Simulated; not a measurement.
## GaN: geometry relaxation (part 1 of 2)

System: GaN (slab, 4 atoms in the cell).
Method: DFT PBE+D3(BJ), scalar-relativistic, plane waves, PAW, PAW set soft_1, no spin polarisation.

The input holds or restrains some coordinates. Forces given for the steps count only the free coordinates.

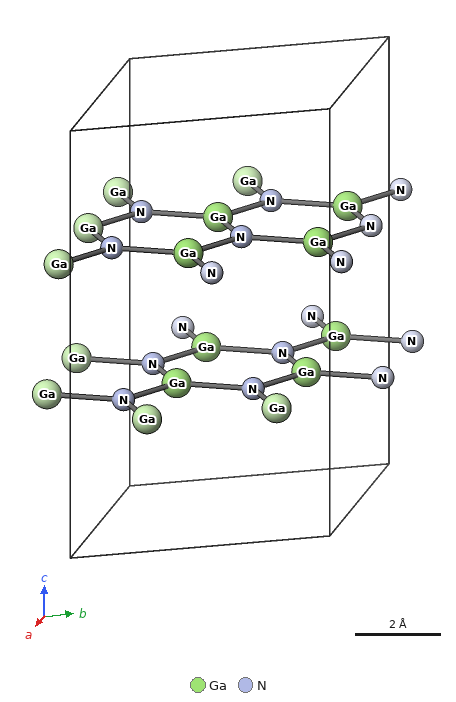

*The starting structure (ball-and-stick view of the 2 × 2 repeat of the cell, with the vacuum cut short, seen slightly off an axis; neighbours outside the cell are drawn fainter). An atom can appear more than once, as a periodic image.*

Near neighbours in the periodic cell (some may lie outside the picture): Ga has 3 N at 1.85 Å; N has 3 Ga at 1.85 Å.

**Input**
```yaml
crystal:
  lattice:
    - [3.2065728721, 0.0, 0.0]
    - [-1.603286436, 2.7769735663, 0.0]
    - [0.0, 0.0, 17.5]
  atoms:
    - { symbol: Ga, position: [0.3333333333, 0.6666666667, 0.2571428571] }
    - { symbol: "N", position: [0.6666666667, 0.3333333333, 0.2560941515] }
    - { symbol: Ga, position: [0.6666666667, 0.8333333333, 0.453668116] }
    - { symbol: "N", position: [0.3333333333, 1.1666666667, 0.4547244517] }
basis:
  ecutwfc: 420
kpoints:
  mp_grid: { grid: [9, 9, 1] }
hamiltonian:
  xc: pbe
  pseudopotentials: { kind: paw, paw: { folder: soft_1 } }
  dispersion: d3bj
scf:
  occupations: { method: gaussian, width: 0.05 }
output:
  forces: true
  eigenvalues: true
  write_density: true
  write_potential: true
  elf: true
  volumetric_format: npy
relax:
  adjacent_minimum: "off"
  f_tol: 0.003
  max_steps: 20
  constraints: [{ site: 0 }, { sites: [1, 2, 3], fix: xy }]
efield:
  axis: 3
  dipole_correction: true
  ramp_width: 0.04
```

Run on 1 thread of Arm Neoverse N1, 98 GiB of memory available, shared host.

Launch command:
```bash
dft run input.yaml --threads 1 --pin off --max-ram 3072MiB --backend cpu --events-out ev --progress --plain --runs-dir out
```

**Log**
```
Engine: dft, aarch64-unknown-linux-gnu
Pseudopotentials: kind: paw
Pseudopotential: Ga, paw, valence charge 13, recommended cutoff 420 eV (normal), [file]
Pseudopotential: N, paw, valence charge 5, recommended cutoff 420 eV (normal), [file]
Functional definition: PBE
  parameter kappa = 0.804
  parameter beta = 0.06672455060314922
  exchange = pbe_x(kappa = kappa, mu = beta*pi^2/3)
  correlation = pbe_c(beta = beta)
Crystal: 4 atoms, lattice volume = 155.830 Å³
Basis set: ecut = 420 eV, 3119 PW (Γ), exchange–correlation on 48×48×240 points (8 copies of the dense FFT grid, shifted against one another)
Bands: 22, of which v1, the nominal top of the filled ones, is band 18 counted from 1 (17 counted from 0)
Symmetry: 2 space group operations
Space group: Cm (ITA 8), of the structure as read, at distance tolerance 5.4e-5 Å
k-points: 25 of 81 (time reversal used)
Non-local potential: Ga, projectors of the file, l = 0: 2, l = 1: 2, l = 2: 3, l = 3: 1
Non-local potential: N, projectors of the file, l = 0: 2, l = 1: 2, l = 2: 1
PAW form: soft (Blöchl's): semilocal exchange-correlation on the pseudo side does not see the compensation charge
PAW one-centre angular grid: Ga, 590 points (default); XC on 64 Gauss nodes
PAW one-centre angular grid: N, 110 points (default); XC on 64 Gauss nodes
Initial density: superposition of atomic densities (neutral atoms: chi_scale 0, normalization atom)
Initial wavefunctions: pseudopotential atomic-orbital guess
Functional: x = pbe(κ = 0.804, μ = 0.2195149727645171), c = pbe(β = 0.06672455060314922)
SCF iter   1: F=—  HF=-8340.249610 eV  |F-HF|=—  |Δ(HF+E_count)|=         —  Δρ=9.90e-2  dr2=1.95e1  ethr=3.10e-3  p=-0.000 e·Å  D=-5.02e-7 V/Å  ΔV_dip=0.00 eV  dr2_dipole=3.29e-8  V_vac-E_F(+/−)=8.59/8.59 eV  ⟨swp⟩=6.6  Hψ=2799  notcnv=0
efield: sawtooth ramp at fractional position 0.8354 (placed from the atoms, in the widest stretch of the axis that holds none; the zero of the levels goes with the place), width 0.0400; the density the first Hamiltonian is built on has a dipole p = -0.000 e·Å; the dipole correction subtracts the counter field D = -5.02e-7 V/Å, which shifts the + side's vacuum level by +0.00 eV against the − side's; the planar-averaged density in the ramp window peaks in size at 4.5e-7 e/Å³
preconditioner: auto → none  [insulator: Δε(μ)=3.652 eV  Ē_g=15.168 eV  σ=0.050 eV  W_gap=1.00  n_scr=10 (ndim 8)  ℏωp=17.8 eV  f_vac=0.571  D(μ)=0.00/eV (n_scr^D=0)  ε∞_Penn≈2.4]
SCF iter   2: F=—  HF=-8336.819974 eV  |F-HF|=—  |Δ(HF+E_count)|=    3.43e0  Δρ=7.43e-2  dr2=7.43e0  ethr=3.10e-3  p=-0.000 e·Å  D=-1.39e-4 V/Å  ΔV_dip=0.00 eV  dr2_dipole=1.63e-7  V_vac-E_F(+/−)=3.46/3.45 eV  ⟨swp⟩=3.9  Hψ=1640  notcnv=0
SCF iter   3: F=—  HF=-8334.929040 eV  |F-HF|=—  |Δ(HF+E_count)|=    1.89e0  Δρ=1.57e-2  dr2=2.11e-1  ethr=3.10e-3  p=0.000 e·Å  D=3.00e-5 V/Å  ΔV_dip=-0.00 eV  dr2_dipole=7.07e-8  V_vac-E_F(+/−)=5.04/5.04 eV  ⟨swp⟩=3.0  Hψ=1372  notcnv=0
SCF iter   4: F=—  HF=-8334.945491 eV  |F-HF|=—  |Δ(HF+E_count)|=   1.65e-2  Δρ=5.85e-3  dr2=7.41e-2  ethr=5.85e-4  p=-0.001 e·Å  D=-7.71e-4 V/Å  ΔV_dip=0.01 eV  dr2_dipole=3.52e-6  V_vac-E_F(+/−)=3.94/3.93 eV  ⟨swp⟩=3.8  Hψ=1223  notcnv=0  defer=1
SCF iter   5: F=—  HF=-8334.913852 eV  |F-HF|=—  |Δ(HF+E_count)|=   3.16e-2  Δρ=2.04e-3  dr2=7.40e-3  ethr=2.06e-4  p=0.000 e·Å  D=1.54e-4 V/Å  ΔV_dip=-0.00 eV  dr2_dipole=2.77e-7  V_vac-E_F(+/−)=4.22/4.22 eV  ⟨swp⟩=3.1  Hψ=1175  notcnv=0
SCF iter   6: F=—  HF=-8334.911872 eV  |F-HF|=—  |Δ(HF+E_count)|=   1.98e-3  Δρ=9.36e-4  dr2=1.32e-3  ethr=2.06e-5  p=-0.000 e·Å  D=-1.57e-4 V/Å  ΔV_dip=0.00 eV  dr2_dipole=8.30e-8  V_vac-E_F(+/−)=4.29/4.29 eV  ⟨swp⟩=2.0  Hψ=633  notcnv=0  defer=1
SCF iter   7: F=—  HF=-8334.911773 eV  |F-HF|=—  |Δ(HF+E_count)|=   9.94e-5  Δρ=5.31e-4  dr2=1.01e-3  ethr=3.68e-6  p=0.001 e·Å  D=7.88e-4 V/Å  ΔV_dip=-0.01 eV  dr2_dipole=4.95e-6  V_vac-E_F(+/−)=4.42/4.44 eV  ⟨swp⟩=3.4  Hψ=1034  notcnv=0
SCF iter   8: F=—  HF=-8334.911451 eV  |F-HF|=—  |Δ(HF+E_count)|=   3.21e-4  Δρ=5.47e-5  dr2=5.91e-6  ethr=2.81e-6  p=-0.000 e·Å  D=-2.81e-4 V/Å  ΔV_dip=0.00 eV  dr2_dipole=4.14e-7  V_vac-E_F(+/−)=4.37/4.37 eV  ⟨swp⟩=3.4  Hψ=1023  notcnv=0
SCF iter   9: F=—  HF=-8334.911432 eV  |F-HF|=—  |Δ(HF+E_count)|=   1.90e-5  Δρ=3.81e-5  dr2=5.20e-6  ethr=1.64e-8  p=0.000 e·Å  D=4.04e-4 V/Å  ΔV_dip=-0.01 eV  dr2_dipole=1.50e-6  V_vac-E_F(+/−)=4.36/4.37 eV  ⟨swp⟩=2.2  Hψ=1068  notcnv=0
SCF iter  10: F=-8334.911431 eV  HF=-8334.911431 eV  |F-HF|=2.95e-9  |Δ(HF+E_count)|=   1.40e-6  Δρ=4.85e-6  dr2=3.90e-8  ethr=6.25e-10  p=-0.000 e·Å  D=-4.70e-5 V/Å  ΔV_dip=0.00 eV  dr2_dipole=8.58e-12  V_vac-E_F(+/−)=4.37/4.36 eV  ⟨swp⟩=10.0  Hψ=4758  notcnv=0
SCF 1 converged in 10 iterations: F = -8334.911431 eV  dr2 = 3.90e-8
  greatest PAW one-centre occupation: 0.996 electrons in one spin orbital (limit 2), on the Ga atom at site 0 (counted from 0), in its partial waves of l = 2
relax step   1: F+E_penalty+E_count = -8334.91143101 eV  Δ(F+E_penalty+E_count) = +0.000e0 eV  max|allowed force component| = 4.235e-2 eV/Å  Δτ_max = 0.0000 Å  (10 SCF iters, dr2 threshold 2.25e-7 eV, accepted)
Initial density: handed on by an earlier stage of this run
Initial wavefunctions: those handed on with the density
iter 1 solved again at ethr=8.70e-4 eV; its pass at ethr=3.10e-3 eV (dr2=3.13e-1 eV) is discarded
SCF iter   1: F=—  HF=-8334.988181 eV  |F-HF|=—  |Δ(HF+E_count)|=         —  Δρ=1.68e-2  dr2=3.18e-1  ethr=8.70e-4  p=-0.000 e·Å  D=-3.78e-5 V/Å  ΔV_dip=0.00 eV  dr2_dipole=7.83e-3  V_vac-E_F(+/−)=4.38/4.38 eV  ⟨swp⟩=1.0  Hψ=2842  notcnv=0
efield: sawtooth ramp at fractional position 0.8354 (handed on by an earlier solve), width 0.0400; the density the first Hamiltonian is built on has a dipole p = -0.000 e·Å; the dipole correction subtracts the counter field D = -3.78e-5 V/Å, which shifts the + side's vacuum level by +0.00 eV against the − side's; the planar-averaged density in the ramp window peaks in size at 8.0e-6 e/Å³
preconditioner: auto → none  [insulator: Δε(μ)=1.741 eV  Ē_g=15.072 eV  σ=0.050 eV  W_gap=1.00  n_scr=10 (ndim 8)  ℏωp=17.8 eV  f_vac=0.583  D(μ)=0.00/eV (n_scr^D=0)  ε∞_Penn≈2.4]
SCF iter   2: F=—  HF=-8334.940843 eV  |F-HF|=—  |Δ(HF+E_count)|=   4.73e-2  Δρ=6.41e-3  dr2=1.12e-1  ethr=8.70e-4  p=-0.058 e·Å  D=-6.75e-2 V/Å  ΔV_dip=1.18 eV  dr2_dipole=2.13e-2  V_vac-E_F(+/−)=5.27/4.09 eV  ⟨swp⟩=3.1  Hψ=1320  notcnv=0
SCF iter   3: F=—  HF=-8334.915284 eV  |F-HF|=—  |Δ(HF+E_count)|=   2.56e-2  Δρ=4.86e-3  dr2=1.46e-2  ethr=3.11e-4  p=0.004 e·Å  D=4.74e-3 V/Å  ΔV_dip=-0.08 eV  dr2_dipole=6.40e-4  V_vac-E_F(+/−)=4.39/4.47 eV  ⟨swp⟩=3.0  Hψ=1110  notcnv=0
SCF iter   4: F=—  HF=-8334.917269 eV  |F-HF|=—  |Δ(HF+E_count)|=   1.99e-3  Δρ=1.76e-3  dr2=4.77e-3  ethr=4.06e-5  p=-0.006 e·Å  D=-7.48e-3 V/Å  ΔV_dip=0.13 eV  dr2_dipole=5.87e-4  V_vac-E_F(+/−)=4.42/4.29 eV  ⟨swp⟩=2.2  Hψ=1054  notcnv=0
SCF iter   5: F=—  HF=-8334.916636 eV  |F-HF|=—  |Δ(HF+E_count)|=   6.33e-4  Δρ=6.08e-4  dr2=2.05e-4  ethr=1.33e-5  p=0.003 e·Å  D=3.72e-3 V/Å  ΔV_dip=-0.07 eV  dr2_dipole=4.17e-7  V_vac-E_F(+/−)=4.35/4.41 eV  ⟨swp⟩=2.1  Hψ=808  notcnv=0
SCF iter   6: F=—  HF=-8334.916830 eV  |F-HF|=—  |Δ(HF+E_count)|=   1.94e-4  Δρ=1.26e-4  dr2=1.23e-5  ethr=5.69e-7  p=0.003 e·Å  D=3.32e-3 V/Å  ΔV_dip=-0.06 eV  dr2_dipole=2.02e-8  V_vac-E_F(+/−)=4.35/4.41 eV  ⟨swp⟩=2.8  Hψ=1081  notcnv=0
SCF iter   7: F=—  HF=-8334.916797 eV  |F-HF|=—  |Δ(HF+E_count)|=   3.26e-5  Δρ=4.06e-5  dr2=2.12e-6  ethr=3.43e-8  p=0.003 e·Å  D=3.16e-3 V/Å  ΔV_dip=-0.06 eV  dr2_dipole=3.91e-9  V_vac-E_F(+/−)=4.35/4.41 eV  ⟨swp⟩=2.0  Hψ=998  notcnv=0
SCF iter   8: F=—  HF=-8334.916797 eV  |F-HF|=—  |Δ(HF+E_count)|=   5.05e-7  Δρ=1.35e-5  dr2=2.50e-7  ethr=5.89e-9  p=0.003 e·Å  D=3.19e-3 V/Å  ΔV_dip=-0.06 eV  dr2_dipole=4.12e-11  V_vac-E_F(+/−)=4.35/4.41 eV  ⟨swp⟩=2.0  Hψ=972  notcnv=0
SCF iter   9: F=-8334.916797 eV  HF=-8334.916797 eV  |F-HF|=1.27e-9  |Δ(HF+E_count)|=   3.67e-8  Δρ=4.12e-6  dr2=1.44e-8  ethr=3.11e-10  p=0.003 e·Å  D=3.19e-3 V/Å  ΔV_dip=-0.06 eV  dr2_dipole=5.34e-10  V_vac-E_F(+/−)=4.35/4.41 eV  ⟨swp⟩=9.7  Hψ=3880  notcnv=0
SCF 2 converged in 9 iterations: F = -8334.916797 eV  dr2 = 1.44e-8
  greatest PAW one-centre occupation: 0.996 electrons in one spin orbital (limit 2), on the Ga atom at site 2 (counted from 0), in its partial waves of l = 2
relax step   2: F+E_penalty+E_count = -8334.91679673 eV  Δ(F+E_penalty+E_count) = -5.366e-3 eV  max|allowed force component| = 4.107e-2 eV/Å  Δτ_max = 0.1940 Å  (9 SCF iters, dr2 threshold 1.12e-7 eV, accepted)
SCF iter   1: F=—  HF=-8334.917483 eV  |F-HF|=—  |Δ(HF+E_count)|=         —  Δρ=6.64e-4  dr2=1.37e-3  ethr=2.05e-5  p=0.003 e·Å  D=3.19e-3 V/Å  ΔV_dip=-0.06 eV  dr2_dipole=6.01e-5  V_vac-E_F(+/−)=4.35/4.41 eV  ⟨swp⟩=2.2  Hψ=1417  notcnv=0
efield: sawtooth ramp at fractional position 0.8354 (handed on by an earlier solve), width 0.0400; the density the first Hamiltonian is built on has a dipole p = 0.003 e·Å; the dipole correction subtracts the counter field D = 3.19e-3 V/Å, which shifts the + side's vacuum level by -0.06 eV against the − side's; the planar-averaged density in the ramp window peaks in size at 7.5e-6 e/Å³
preconditioner: auto → none  [insulator: Δε(μ)=1.687 eV  Ē_g=14.993 eV  σ=0.050 eV  W_gap=1.00  n_scr=10 (ndim 8)  ℏωp=17.8 eV  f_vac=0.587  D(μ)=0.00/eV (n_scr^D=0)  ε∞_Penn≈2.4]
SCF iter   2: F=—  HF=-8334.917255 eV  |F-HF|=—  |Δ(HF+E_count)|=   2.28e-4  Δρ=3.01e-4  dr2=6.03e-4  ethr=3.81e-6  p=-0.002 e·Å  D=-2.72e-3 V/Å  ΔV_dip=0.05 eV  dr2_dipole=4.61e-5  V_vac-E_F(+/−)=4.35/4.31 eV  ⟨swp⟩=2.3  Hψ=1121  notcnv=0
SCF iter   3: F=—  HF=-8334.917100 eV  |F-HF|=—  |Δ(HF+E_count)|=   1.55e-4  Δρ=1.90e-4  dr2=2.51e-5  ethr=1.68e-6  p=0.000 e·Å  D=3.74e-4 V/Å  ΔV_dip=-0.01 eV  dr2_dipole=1.03e-6  V_vac-E_F(+/−)=4.35/4.36 eV  ⟨swp⟩=2.0  Hψ=692  notcnv=0
SCF iter   4: F=—  HF=-8334.917061 eV  |F-HF|=—  |Δ(HF+E_count)|=   3.91e-5  Δρ=7.23e-5  dr2=1.06e-5  ethr=6.97e-8  p=-0.001 e·Å  D=-6.39e-4 V/Å  ΔV_dip=0.01 eV  dr2_dipole=2.42e-6  V_vac-E_F(+/−)=4.37/4.35 eV  ⟨swp⟩=2.0  Hψ=736  notcnv=0
SCF iter   5: F=—  HF=-8334.917058 eV  |F-HF|=—  |Δ(HF+E_count)|=   2.49e-6  Δρ=3.16e-5  dr2=4.00e-7  ethr=2.94e-8  p=-0.000 e·Å  D=-2.25e-5 V/Å  ΔV_dip=0.00 eV  dr2_dipole=3.68e-9  V_vac-E_F(+/−)=4.36/4.36 eV  ⟨swp⟩=2.0  Hψ=699  notcnv=0
SCF iter   6: F=-8334.917059 eV  HF=-8334.917059 eV  |F-HF|=1.70e-8  |Δ(HF+E_count)|=   1.82e-7  Δρ=4.66e-6  dr2=2.70e-8  ethr=2.93e-10  p=-0.000 e·Å  D=-2.64e-5 V/Å  ΔV_dip=0.00 eV  dr2_dipole=2.81e-10  V_vac-E_F(+/−)=4.36/4.36 eV  ⟨swp⟩=10.8  Hψ=4533  notcnv=0
SCF 3 converged in 6 iterations: F = -8334.917059 eV  dr2 = 2.70e-8
relax step   3: F+E_penalty+E_count = -8334.91705854 eV  Δ(F+E_penalty+E_count) = -2.618e-4 eV  max|allowed force component| = 1.719e-3 eV/Å  Δτ_max = 0.0112 Å  (6 SCF iters, dr2 threshold 1.05e-7 eV, accepted)
iter 1 solved again at ethr=7.83e-11 eV; its pass at ethr=3.10e-3 eV (dr2=2.82e-8 eV) is discarded
SCF iter   1: F=—  HF=-8334.917080 eV  |F-HF|=—  |Δ(HF+E_count)|=         —  Δρ=4.78e-6  dr2=2.80e-8  ethr=7.83e-11  p=-0.000 e·Å  D=-2.64e-5 V/Å  ΔV_dip=0.00 eV  dr2_dipole=2.66e-10  V_vac-E_F(+/−)=4.36/4.36 eV  ⟨swp⟩=1.0  Hψ=1700  notcnv=0
efield: sawtooth ramp at fractional position 0.8354 (handed on by an earlier solve), width 0.0400; the density the first Hamiltonian is built on has a dipole p = -0.000 e·Å; the dipole correction subtracts the counter field D = -2.64e-5 V/Å, which shifts the + side's vacuum level by +0.00 eV against the − side's; the planar-averaged density in the ramp window peaks in size at 7.4e-6 e/Å³
preconditioner: auto → none  [insulator: Δε(μ)=1.689 eV  Ē_g=14.990 eV  σ=0.050 eV  W_gap=1.00  n_scr=10 (ndim 8)  ℏωp=17.8 eV  f_vac=0.587  D(μ)=0.00/eV (n_scr^D=0)  ε∞_Penn≈2.4]
SCF iter   2: F=—  HF=-8334.917059 eV  |F-HF|=—  |Δ(HF+E_count)|=   2.18e-5  Δρ=2.82e-6  dr2=1.11e-8  ethr=7.77e-11  p=-0.000 e·Å  D=-3.89e-5 V/Å  ΔV_dip=0.00 eV  dr2_dipole=1.81e-10  V_vac-E_F(+/−)=4.36/4.36 eV  ⟨swp⟩=2.0  Hψ=1000  notcnv=0
SCF iter   3: F=-8334.917059 eV  HF=-8334.917059 eV  |F-HF|=8.35e-10  |Δ(HF+E_count)|=   2.05e-9  Δρ=1.15e-6  dr2=8.51e-10  ethr=2.50e-11  p=-0.000 e·Å  D=-3.22e-5 V/Å  ΔV_dip=0.00 eV  dr2_dipole=1.27e-15  V_vac-E_F(+/−)=4.36/4.36 eV  ⟨swp⟩=7.5  Hψ=3239  notcnv=0
SCF 4 converged in 3 iterations: F = -8334.917059 eV  dr2 = 8.51e-10
relax step   4: F+E_penalty+E_count = -8334.91705856 eV  Δ(F+E_penalty+E_count) = -1.572e-8 eV  max|allowed force component| = 1.761e-3 eV/Å  Δτ_max = 0.0000 Å  (3 SCF iters, accepted)
SCF iter   1: F=—  HF=-8334.917151 eV  |F-HF|=—  |Δ(HF+E_count)|=         —  Δρ=4.29e-4  dr2=2.08e-4  ethr=1.03e-5  p=-0.000 e·Å  D=-3.14e-5 V/Å  ΔV_dip=0.00 eV  dr2_dipole=6.01e-6  V_vac-E_F(+/−)=4.36/4.36 eV  ⟨swp⟩=2.3  Hψ=1281  notcnv=0
efield: sawtooth ramp at fractional position 0.8354 (handed on by an earlier solve), width 0.0400; the density the first Hamiltonian is built on has a dipole p = -0.000 e·Å; the dipole correction subtracts the counter field D = -3.14e-5 V/Å, which shifts the + side's vacuum level by +0.00 eV against the − side's; the planar-averaged density in the ramp window peaks in size at 7.7e-6 e/Å³
preconditioner: auto → none  [insulator: Δε(μ)=1.687 eV  Ē_g=14.991 eV  σ=0.050 eV  W_gap=1.00  n_scr=10 (ndim 8)  ℏωp=17.8 eV  f_vac=0.587  D(μ)=0.00/eV (n_scr^D=0)  ε∞_Penn≈2.4]
SCF iter   2: F=—  HF=-8334.917120 eV  |F-HF|=—  |Δ(HF+E_count)|=   3.14e-5  Δρ=1.65e-4  dr2=7.37e-5  ethr=5.77e-7  p=0.002 e·Å  D=1.84e-3 V/Å  ΔV_dip=-0.03 eV  dr2_dipole=1.42e-5  V_vac-E_F(+/−)=4.33/4.36 eV  ⟨swp⟩=2.0  Hψ=1148  notcnv=0
SCF iter   3: F=—  HF=-8334.917084 eV  |F-HF|=—  |Δ(HF+E_count)|=   3.54e-5  Δρ=1.28e-4  dr2=9.25e-6  ethr=2.05e-7  p=-0.000 e·Å  D=-2.22e-5 V/Å  ΔV_dip=0.00 eV  dr2_dipole=3.25e-7  V_vac-E_F(+/−)=4.36/4.36 eV  ⟨swp⟩=2.0  Hψ=684  notcnv=0
SCF iter   4: F=—  HF=-8334.917088 eV  |F-HF|=—  |Δ(HF+E_count)|=   3.09e-6  Δρ=4.21e-5  dr2=2.69e-6  ethr=2.57e-8  p=0.000 e·Å  D=2.50e-4 V/Å  ΔV_dip=-0.00 eV  dr2_dipole=3.99e-7  V_vac-E_F(+/−)=4.36/4.36 eV  ⟨swp⟩=2.0  Hψ=950  notcnv=0
SCF iter   5: F=—  HF=-8334.917064 eV  |F-HF|=—  |Δ(HF+E_count)|=   2.31e-5  Δρ=1.42e-5  dr2=1.17e-7  ethr=7.48e-9  p=-0.000 e·Å  D=-4.75e-5 V/Å  ΔV_dip=0.00 eV  dr2_dipole=1.00e-9  V_vac-E_F(+/−)=4.36/4.36 eV  ⟨swp⟩=2.0  Hψ=696  notcnv=0
SCF iter   6: F=-8334.917064 eV  HF=-8334.917064 eV  |F-HF|=3.11e-10  |Δ(HF+E_count)|=   9.98e-8  Δρ=2.85e-6  dr2=6.79e-9  ethr=2.50e-11  p=-0.000 e·Å  D=-3.33e-5 V/Å  ΔV_dip=0.00 eV  dr2_dipole=1.22e-10  V_vac-E_F(+/−)=4.36/4.36 eV  ⟨swp⟩=6.2  Hψ=3916  notcnv=0
SCF 5 converged in 6 iterations: F = -8334.917064 eV  dr2 = 6.79e-9
relax step   5: F+E_penalty+E_count = -8334.91706448 eV  Δ(F+E_penalty+E_count) = -5.920e-6 eV  max|allowed force component| = 2.062e-4 eV/Å  Δτ_max = 0.0049 Å  (6 SCF iters, accepted)
```

Run time: the PBE+D3(BJ) relaxation behind this (4 atoms in its input) needed 70 s of wall time on one thread of Arm Neoverse N1. The machine was shared, so the time is rough. The program was a development build.
